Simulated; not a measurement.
# Run report: C19H2, molecular dynamics (part 1 of 2)

System: C19H2 (slab, 21 atoms in the cell).
Method: DFT PBEsol, scalar-relativistic, plane waves, PAW, no spin polarisation.

It belongs to a series of runs on one base structure; here: dynamics from the start. Figures and captions count atoms from 1; the log counts them from 0 in places.

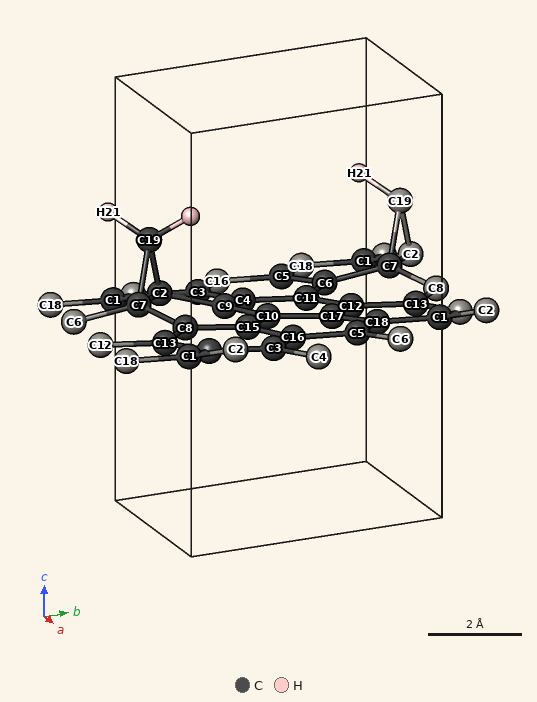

**Figure 1.** The starting structure (ball-and-stick view of the cell of the calculation, with the vacuum cut short, seen slightly off an axis; neighbours outside the cell are drawn fainter; atoms are numbered from 1 in the order of the input). Near neighbours in the crystal (not all of them lie inside the picture): C has 3 C at 1.39 to 1.47 Å; C has 4 C at 1.47 to 1.54 Å; C has 2 C at 1.51 Å and 2 H at 1.09 Å; H has 1 C at 1.09 Å.

**Input file**
```yaml
accuracy: low
crystal:
  lattice:
    - [7.398, 0.0, 0.0]
    - [-3.699, 6.406856, 0.0]
    - [0.0, 0.0, 13.0]
  atoms:
    - { symbol: C, position: [-0.01793279, -0.00356779, 0.07706875] }
    - { symbol: C, position: [0.20499701, 0.11506136, 0.10213419] }
    - { symbol: C, position: [-0.0128189, 0.33287088, 0.06924354] }
    - { symbol: C, position: [0.21039613, 0.44468969, 0.06873941] }
    - { symbol: C, position: [-0.01044475, 0.66589391, 0.07357693] }
    - { symbol: C, position: [0.20696412, 0.77167241, 0.07685333] }
    - { symbol: C, position: [0.32556553, -0.00540402, 0.10215497] }
    - { symbol: C, position: [0.54838229, 0.11307966, 0.07689977] }
    - { symbol: C, position: [0.323645, 0.33796586, 0.07697611] }
    - { symbol: C, position: [0.54100971, 0.44371848, 0.07374185] }
    - { symbol: C, position: [0.32015348, 0.66492028, 0.06873386] }
    - { symbol: C, position: [0.54332632, 0.77676803, 0.0691971] }
    - { symbol: C, position: [0.65514336, -9.93e-05, 0.06888382] }
    - { symbol: C, position: [0.87533091, 0.10968552, 0.06859332] }
    - { symbol: C, position: [0.65419785, 0.33063832, 0.07361565] }
    - { symbol: C, position: [0.87733902, 0.44277101, 0.06952096] }
    - { symbol: C, position: [0.65324936, 0.66685919, 0.0694127] }
    - { symbol: C, position: [0.87638949, 0.77913741, 0.07358345] }
    - { symbol: C, position: [0.26532572, 0.05490901, 0.20196058] }
    - { symbol: H, position: [0.39138052, 0.18128047, 0.24526944] }
    - { symbol: H, position: [0.13917443, -0.07112239, 0.24537916] }
basis:
  ecutwfc: 420.0
kpoints:
  mp_grid: { grid: [2, 2, 1] }
hamiltonian:
  xc: pbesol
scf:
  occupations: { method: fermi_dirac, width: 0.05 }
  lower_state_search: "off"
md:
  timestep: 0.5
  n_steps: 80
  ensemble: nvt_langevin
  temperature: 900.0
  initial_velocities: maxwell_boltzmann
  seed: 969634
  friction: 0.02
```

Run on 1 thread of Arm Neoverse V1, 24 GiB of memory available, shared host.

Launch command:
```bash
dft run input.yaml --threads 1 --pin off --max-ram 3072MiB --backend cpu --events-out ev --progress --plain --runs-dir out
```

**The program's output**
```
Warning: md: disabling space-group detection — thermal motion breaks the input geometry's symmetry, so no spatial operation reduces the k-mesh or symmetrises the density; time reversal is kept, so that k and −k are solved as one point where they differ and the mesh holds both, and exact exchange and, on two spinor components, a DFT+U term hold to it where the run has them: on two components no moment then forms, and a state that bears one, which a typed moment (crystal.atoms[].spin; refused beside efield: under a hybrid functional) reaches, can lie lower, under hf by electronvolts; crystal.symmetry.detect: false (a key that needs symmetry detection or time reversal refuses this as the deck is read) with time_reversal: false beside it drops time reversal too
Engine: dft, aarch64-unknown-linux-gnu
Pseudopotentials: kind: paw
Pseudopotential: C, paw, valence charge 4, recommended cutoff 420 eV (normal), C.paw
Pseudopotential: H, paw, valence charge 1, recommended cutoff 420 eV (normal), H.paw
Functional definition: PBEsol
  exchange = pbesol_x
  correlation = pbesol_c
Crystal: 21 atoms, lattice volume = 616.173 Å³
Basis set: ecut = 420 eV, 12055 PW (Γ), exchange–correlation on 100×100×180 points (8 copies of the dense FFT grid, shifted against one another)
Bands: 60, of which v1, the nominal top of the filled ones, is band 39 counted from 1 (38 counted from 0)
Symmetry: 1 space group operations
k-points: 4
Non-local potential: C, projectors of the file, l = 0: 2, l = 1: 2, l = 2: 1
Non-local potential: H, projectors of the file, l = 0: 2, l = 1: 1
PAW form: soft (Blöchl's): semilocal exchange-correlation on the pseudo side does not see the compensation charge
PAW frozen core: C, regenerated for the run's functional, and the local potential with it (the file was generated under x = pbe(κ = 0.804, μ = 0.2195149727645171), c = pbe(β = 0.06672455060314922))
PAW one-centre angular grid: C, 110 points (default); XC on 64 Gauss nodes
PAW one-centre angular grid: H, 110 points (default); XC on 64 Gauss nodes
Initial density: superposition of atomic densities (neutral atoms: chi_scale 0, normalization atom), corrected by the library's trained network
Initial wavefunctions: pseudopotential atomic-orbital guess
Functional: x = pbesol(κ = 0.804, μ = 0.12345679012345678), c = pbesol(β = 0.046)
SCF iter   1: F=—  HF=-4716.361908 eV  |F-HF|=—  |Δ(HF+E_count)|=         —  Δρ=4.62e-3  dr2=2.47e-1  ethr=1.77e-3  ⟨swp⟩=13.8  Hψ=1668  notcnv=0  defer=43
preconditioner: auto → LDOS  [insulator: Δε(μ)=0.210 eV  Ē_g=14.343 eV  σ=0.050 eV  W_gap=0.78  n_scr=66 (ndim 8)  ℏωp=13.2 eV  f_vac=0.673  D(μ)=1.94/eV (n_scr^D=2)  ε∞_Penn≈1.8  β→1.0]
SCF iter   2: F=—  HF=-4716.429678 eV  |F-HF|=—  |Δ(HF+E_count)|=   6.78e-2  Δρ=5.10e-3  dr2=4.14e-1  ethr=3.17e-4  ⟨swp⟩=3.5  Hψ=497  notcnv=0  defer=59
SCF iter   3: F=—  HF=-4716.319006 eV  |F-HF|=—  |Δ(HF+E_count)|=   1.11e-1  Δρ=8.25e-4  dr2=4.47e-3  ethr=3.17e-4  ⟨swp⟩=3.0  Hψ=340  notcnv=0  defer=59
SCF iter   4: F=—  HF=-4716.319668 eV  |F-HF|=—  |Δ(HF+E_count)|=   6.62e-4  Δρ=3.55e-4  dr2=8.81e-4  ethr=5.73e-6  ⟨swp⟩=2.0  Hψ=446  notcnv=0  defer=59
SCF iter   5: F=—  HF=-4716.319703 eV  |F-HF|=—  |Δ(HF+E_count)|=   3.46e-5  Δρ=1.25e-4  dr2=1.05e-4  ethr=1.13e-6  ⟨swp⟩=2.0  Hψ=351  notcnv=0  defer=59
SCF iter   6: F=—  HF=-4716.319734 eV  |F-HF|=—  |Δ(HF+E_count)|=   3.07e-5  Δρ=3.73e-5  dr2=7.80e-6  ethr=1.35e-7  ⟨swp⟩=2.0  Hψ=335  notcnv=0  defer=59
SCF iter   7: F=—  HF=-4716.319677 eV  |F-HF|=—  |Δ(HF+E_count)|=   5.67e-5  Δρ=1.28e-5  dr2=1.09e-6  ethr=1.00e-8  ⟨swp⟩=2.0  Hψ=292  notcnv=0  defer=59
SCF iter   8: F=—  HF=-4716.319680 eV  |F-HF|=—  |Δ(HF+E_count)|=   3.05e-6  Δρ=4.74e-6  dr2=1.79e-7  ethr=1.39e-9  ⟨swp⟩=2.0  Hψ=324  notcnv=0  defer=59
SCF iter   9: F=-4716.319681 eV  HF=-4716.319681 eV  |F-HF|=2.27e-7  |Δ(HF+E_count)|=   4.98e-7  Δρ=1.51e-6  dr2=1.29e-8  ethr=2.69e-11  ⟨swp⟩=3.2  Hψ=867  notcnv=0
SCF 1 converged in 9 iterations: F = -4716.319681 eV  dr2 = 1.29e-8
  greatest PAW one-centre occupation: 0.673 electrons in one spin orbital (limit 2), on the C atom at site 12 (counted from 0), in its partial waves of l = 0
md step     0: t =     0.00 fs  T =   857.1 K  F+E_penalty+E_count = -4716.31968073 eV  E_kin = 2.326680 eV  (9 SCF iters)
Initial density: handed on by an earlier stage of this run
Initial wavefunctions: those handed on with the density
iter 1 solved again at ethr=1.44e-5 eV; its pass at ethr=3.10e-3 eV (dr2=1.12e-2 eV) is discarded
SCF iter   1: F=—  HF=-4716.301694 eV  |F-HF|=—  |Δ(HF+E_count)|=         —  Δρ=1.65e-3  dr2=1.17e-2  ethr=1.44e-5  ⟨swp⟩=6.8  Hψ=1129  notcnv=0  defer=1
preconditioner: auto → LDOS  [insulator: Δε(μ)=0.146 eV  Ē_g=14.286 eV  σ=0.050 eV  W_gap=0.62  n_scr=66 (ndim 8)  ℏωp=13.2 eV  f_vac=0.677  D(μ)=3.06/eV (n_scr^D=2)  ε∞_Penn≈1.9  β→1.0]
SCF iter   2: F=—  HF=-4716.299922 eV  |F-HF|=—  |Δ(HF+E_count)|=   1.77e-3  Δρ=8.46e-4  dr2=6.10e-3  ethr=1.44e-5  ⟨swp⟩=4.2  Hψ=513  notcnv=0  defer=11
SCF iter   3: F=—  HF=-4716.298453 eV  |F-HF|=—  |Δ(HF+E_count)|=   1.47e-3  Δρ=3.41e-4  dr2=1.11e-3  ethr=7.82e-6  ⟨swp⟩=2.2  Hψ=437  notcnv=0  defer=27
SCF iter   4: F=—  HF=-4716.298209 eV  |F-HF|=—  |Δ(HF+E_count)|=   2.44e-4  Δρ=7.30e-5  dr2=2.96e-5  ethr=1.42e-6  ⟨swp⟩=2.0  Hψ=339  notcnv=0  defer=27
SCF iter   5: F=—  HF=-4716.298237 eV  |F-HF|=—  |Δ(HF+E_count)|=   2.83e-5  Δρ=3.30e-5  dr2=7.88e-6  ethr=3.80e-8  ⟨swp⟩=2.0  Hψ=350  notcnv=0  defer=27
SCF iter   6: F=—  HF=-4716.298153 eV  |F-HF|=—  |Δ(HF+E_count)|=   8.44e-5  Δρ=1.41e-5  dr2=1.48e-6  ethr=1.01e-8  ⟨swp⟩=2.0  Hψ=326  notcnv=0  defer=27
SCF iter   7: F=—  HF=-4716.298155 eV  |F-HF|=—  |Δ(HF+E_count)|=   2.71e-6  Δρ=4.90e-6  dr2=2.00e-7  ethr=1.90e-9  ⟨swp⟩=2.0  Hψ=278  notcnv=0  defer=27
SCF iter   8: F=—  HF=-4716.298156 eV  |F-HF|=—  |Δ(HF+E_count)|=   5.64e-7  Δρ=1.90e-6  dr2=3.34e-8  ethr=2.57e-10  ⟨swp⟩=2.0  Hψ=312  notcnv=0  defer=27
SCF iter   9: F=-4716.298156 eV  HF=-4716.298156 eV  |F-HF|=3.32e-8  |Δ(HF+E_count)|=   4.81e-8  Δρ=8.18e-7  dr2=6.10e-9  ethr=2.69e-11  ⟨swp⟩=4.5  Hψ=720  notcnv=0
SCF 2 converged in 9 iterations: F = -4716.298156 eV  dr2 = 6.10e-9
  greatest PAW one-centre occupation: 0.674 electrons in one spin orbital (limit 2), on the C atom at site 13 (counted from 0), in its partial waves of l = 0
md step     1: t =     0.50 fs  T =   788.6 K  F+E_penalty+E_count = -4716.29815589 eV  E_kin = 2.140751 eV  (9 SCF iters)
[... from here on the SCF iterations and repeated set-up lines of each step are left out, up to the last step ...]
md step     2: t =     1.00 fs  T =   773.6 K  F+E_penalty+E_count = -4716.23675157 eV  E_kin = 2.099930 eV  (9 SCF iters)
md step     3: t =     1.50 fs  T =   688.4 K  F+E_penalty+E_count = -4716.14317047 eV  E_kin = 1.868722 eV  (10 SCF iters)
md step     4: t =     2.00 fs  T =   637.5 K  F+E_penalty+E_count = -4716.02672963 eV  E_kin = 1.730392 eV  (10 SCF iters)
md step     5: t =     2.50 fs  T =   594.5 K  F+E_penalty+E_count = -4715.89371950 eV  E_kin = 1.613871 eV  (7 SCF iters)
md step     6: t =     3.00 fs  T =   576.7 K  F+E_penalty+E_count = -4715.74589819 eV  E_kin = 1.565532 eV  (7 SCF iters)
md step     7: t =     3.50 fs  T =   554.8 K  F+E_penalty+E_count = -4715.58729191 eV  E_kin = 1.505978 eV  (6 SCF iters)
md step     8: t =     4.00 fs  T =   518.4 K  F+E_penalty+E_count = -4715.42670426 eV  E_kin = 1.407091 eV  (6 SCF iters)
md step     9: t =     4.50 fs  T =   453.3 K  F+E_penalty+E_count = -4715.27008443 eV  E_kin = 1.230470 eV  (6 SCF iters)
md step    10: t =     5.00 fs  T =   406.2 K  F+E_penalty+E_count = -4715.12585676 eV  E_kin = 1.102659 eV  (7 SCF iters)
md step    11: t =     5.50 fs  T =   378.3 K  F+E_penalty+E_count = -4715.00052677 eV  E_kin = 1.026903 eV  (6 SCF iters)
md step    12: t =     6.00 fs  T =   360.2 K  F+E_penalty+E_count = -4714.89389725 eV  E_kin = 0.977627 eV  (6 SCF iters)
md step    13: t =     6.50 fs  T =   346.0 K  F+E_penalty+E_count = -4714.80995430 eV  E_kin = 0.939261 eV  (6 SCF iters)
md step    14: t =     7.00 fs  T =   366.7 K  F+E_penalty+E_count = -4714.74641204 eV  E_kin = 0.995369 eV  (5 SCF iters)
md step    15: t =     7.50 fs  T =   354.0 K  F+E_penalty+E_count = -4714.71405077 eV  E_kin = 0.960871 eV  (6 SCF iters)
md step    16: t =     8.00 fs  T =   359.5 K  F+E_penalty+E_count = -4714.71504891 eV  E_kin = 0.975730 eV  (5 SCF iters)
md step    17: t =     8.50 fs  T =   367.0 K  F+E_penalty+E_count = -4714.73843673 eV  E_kin = 0.996309 eV  (6 SCF iters)
md step    18: t =     9.00 fs  T =   377.4 K  F+E_penalty+E_count = -4714.77748269 eV  E_kin = 1.024444 eV  (5 SCF iters)
md step    19: t =     9.50 fs  T =   451.2 K  F+E_penalty+E_count = -4714.83218954 eV  E_kin = 1.224741 eV  (5 SCF iters)
md step    20: t =    10.00 fs  T =   469.6 K  F+E_penalty+E_count = -4714.89723205 eV  E_kin = 1.274672 eV  (8 SCF iters)
md step    21: t =    10.50 fs  T =   509.8 K  F+E_penalty+E_count = -4714.96744194 eV  E_kin = 1.383698 eV  (5 SCF iters)
md step    22: t =    11.00 fs  T =   511.1 K  F+E_penalty+E_count = -4715.03727373 eV  E_kin = 1.387244 eV  (6 SCF iters)
md step    23: t =    11.50 fs  T =   555.4 K  F+E_penalty+E_count = -4715.08991542 eV  E_kin = 1.507720 eV  (6 SCF iters)
md step    24: t =    12.00 fs  T =   579.7 K  F+E_penalty+E_count = -4715.12295170 eV  E_kin = 1.573527 eV  (6 SCF iters)
md step    25: t =    12.50 fs  T =   579.5 K  F+E_penalty+E_count = -4715.13671001 eV  E_kin = 1.572907 eV  (6 SCF iters)
md step    26: t =    13.00 fs  T =   548.8 K  F+E_penalty+E_count = -4715.13086341 eV  E_kin = 1.489617 eV  (6 SCF iters)
md step    27: t =    13.50 fs  T =   553.6 K  F+E_penalty+E_count = -4715.11346097 eV  E_kin = 1.502854 eV  (6 SCF iters)
md step    28: t =    14.00 fs  T =   534.4 K  F+E_penalty+E_count = -4715.09094090 eV  E_kin = 1.450518 eV  (6 SCF iters)
md step    29: t =    14.50 fs  T =   566.3 K  F+E_penalty+E_count = -4715.05977348 eV  E_kin = 1.537101 eV  (5 SCF iters)
md step    30: t =    15.00 fs  T =   601.6 K  F+E_penalty+E_count = -4715.01645004 eV  E_kin = 1.633029 eV  (8 SCF iters)
md step    31: t =    15.50 fs  T =   570.1 K  F+E_penalty+E_count = -4714.96571370 eV  E_kin = 1.547470 eV  (6 SCF iters)
md step    32: t =    16.00 fs  T =   518.1 K  F+E_penalty+E_count = -4714.92023946 eV  E_kin = 1.406290 eV  (6 SCF iters)
md step    33: t =    16.50 fs  T =   507.2 K  F+E_penalty+E_count = -4714.89045940 eV  E_kin = 1.376640 eV  (7 SCF iters)
md step    34: t =    17.00 fs  T =   494.9 K  F+E_penalty+E_count = -4714.86906265 eV  E_kin = 1.343362 eV  (7 SCF iters)
md step    35: t =    17.50 fs  T =   511.4 K  F+E_penalty+E_count = -4714.86464252 eV  E_kin = 1.388049 eV  (7 SCF iters)
md step    36: t =    18.00 fs  T =   495.7 K  F+E_penalty+E_count = -4714.88584418 eV  E_kin = 1.345645 eV  (7 SCF iters)
md step    37: t =    18.50 fs  T =   527.9 K  F+E_penalty+E_count = -4714.92926359 eV  E_kin = 1.433092 eV  (7 SCF iters)
md step    38: t =    19.00 fs  T =   528.7 K  F+E_penalty+E_count = -4714.99309050 eV  E_kin = 1.435033 eV  (7 SCF iters)
md step    39: t =    19.50 fs  T =   530.5 K  F+E_penalty+E_count = -4715.07205930 eV  E_kin = 1.440119 eV  (7 SCF iters)
md step    40: t =    20.00 fs  T =   549.6 K  F+E_penalty+E_count = -4715.16058318 eV  E_kin = 1.491943 eV  (9 SCF iters)
md step    41: t =    20.50 fs  T =   610.6 K  F+E_penalty+E_count = -4715.25031858 eV  E_kin = 1.657326 eV  (7 SCF iters)
md step    42: t =    21.00 fs  T =   691.2 K  F+E_penalty+E_count = -4715.32845010 eV  E_kin = 1.876124 eV  (6 SCF iters)
md step    43: t =    21.50 fs  T =   720.7 K  F+E_penalty+E_count = -4715.38068106 eV  E_kin = 1.956211 eV  (6 SCF iters)
md step    44: t =    22.00 fs  T =   698.0 K  F+E_penalty+E_count = -4715.39751775 eV  E_kin = 1.894592 eV  (5 SCF iters)
md step    45: t =    22.50 fs  T =   703.7 K  F+E_penalty+E_count = -4715.38177184 eV  E_kin = 1.910174 eV  (5 SCF iters)
md step    46: t =    23.00 fs  T =   697.4 K  F+E_penalty+E_count = -4715.34636145 eV  E_kin = 1.893009 eV  (5 SCF iters)
md step    47: t =    23.50 fs  T =   729.6 K  F+E_penalty+E_count = -4715.29546292 eV  E_kin = 1.980517 eV  (6 SCF iters)
md step    48: t =    24.00 fs  T =   701.4 K  F+E_penalty+E_count = -4715.23286271 eV  E_kin = 1.903920 eV  (5 SCF iters)
md step    49: t =    24.50 fs  T =   638.3 K  F+E_penalty+E_count = -4715.16878289 eV  E_kin = 1.732738 eV  (5 SCF iters)
md step    50: t =    25.00 fs  T =   629.2 K  F+E_penalty+E_count = -4715.10559622 eV  E_kin = 1.707918 eV  (7 SCF iters)
md step    51: t =    25.50 fs  T =   596.1 K  F+E_penalty+E_count = -4715.04671782 eV  E_kin = 1.618169 eV  (5 SCF iters)
md step    52: t =    26.00 fs  T =   602.1 K  F+E_penalty+E_count = -4714.98862579 eV  E_kin = 1.634242 eV  (5 SCF iters)
md step    53: t =    26.50 fs  T =   571.1 K  F+E_penalty+E_count = -4714.92859644 eV  E_kin = 1.550150 eV  (5 SCF iters)
md step    54: t =    27.00 fs  T =   571.2 K  F+E_penalty+E_count = -4714.86798220 eV  E_kin = 1.550475 eV  (6 SCF iters)
md step    55: t =    27.50 fs  T =   559.8 K  F+E_penalty+E_count = -4714.81567044 eV  E_kin = 1.519629 eV  (5 SCF iters)
md step    56: t =    28.00 fs  T =   517.6 K  F+E_penalty+E_count = -4714.77295074 eV  E_kin = 1.404973 eV  (5 SCF iters)
md step    57: t =    28.50 fs  T =   502.4 K  F+E_penalty+E_count = -4714.74592201 eV  E_kin = 1.363844 eV  (5 SCF iters)
md step    58: t =    29.00 fs  T =   518.1 K  F+E_penalty+E_count = -4714.73666488 eV  E_kin = 1.406419 eV  (5 SCF iters)
md step    59: t =    29.50 fs  T =   536.3 K  F+E_penalty+E_count = -4714.74210936 eV  E_kin = 1.455694 eV  (5 SCF iters)
md step    60: t =    30.00 fs  T =   546.5 K  F+E_penalty+E_count = -4714.76477515 eV  E_kin = 1.483492 eV  (7 SCF iters)
md step    61: t =    30.50 fs  T =   525.1 K  F+E_penalty+E_count = -4714.80073377 eV  E_kin = 1.425484 eV  (5 SCF iters)
md step    62: t =    31.00 fs  T =   542.7 K  F+E_penalty+E_count = -4714.84911702 eV  E_kin = 1.473193 eV  (5 SCF iters)
md step    63: t =    31.50 fs  T =   596.6 K  F+E_penalty+E_count = -4714.90016449 eV  E_kin = 1.619404 eV  (5 SCF iters)
```

Timing: the PBEsol dynamics run behind this (21 atoms in its input) took 8.7 min of wall time on one thread of Arm Neoverse V1. The machine was shared, so the time is rough. The program was a development build.
